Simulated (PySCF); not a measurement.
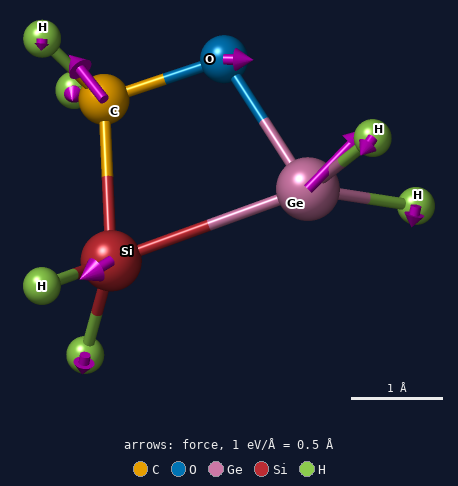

Starting geometry of CH$_{6}$GeOSi with the computed forces as purple arrows. Style: ball-and-stick. Shown at a tilt.

The start comes from GFN2-xTB. Its atoms were then displaced at random by about 0.01 Å.

These are results of PBE0-D3(BJ)/def2-SVP geometry optimisation, gas phase (PySCF 2.14.0, density-fitted response routines), not measurements. 

What follows when this structure is relaxed?

It isn't relaxed: the largest force vector, on the Ge atom, is 1.87 eV/Å. The final displacements follow the starting forces only in part (cosine between the two patterns 0.59). The atom that moves furthest after the best rigid fit is the Ge atom (0.12 Å). By element the largest moves are Ge 0.12 Å, H 0.11 Å, O 0.07 Å, C 0.05 Å, Si 0.02 Å. Some distances before and after: Ge–Si 2.315 → 2.377 Å, C–Si 1.885 → 1.931 Å, H–Si 1.467 → 1.495 Å, C–O 1.401 → 1.425 Å. Bond angles that change, for instance: H–Ge–H 101.2° → 109.2°, Si–Ge–H 129.3° → 122.3°, Si–Ge–H 128.1° → 121.7°. The energy falls by 18.5 kJ/mol in 5 geometry steps.

Cost: the PBE0-D3(BJ)/def2-SVP geometry optimisation behind this (10 atoms in its input) took 29 s of wall time on one thread of Arm Neoverse V1, with a peak memory of 0.45 GiB. The host was shared, so the time is rough.
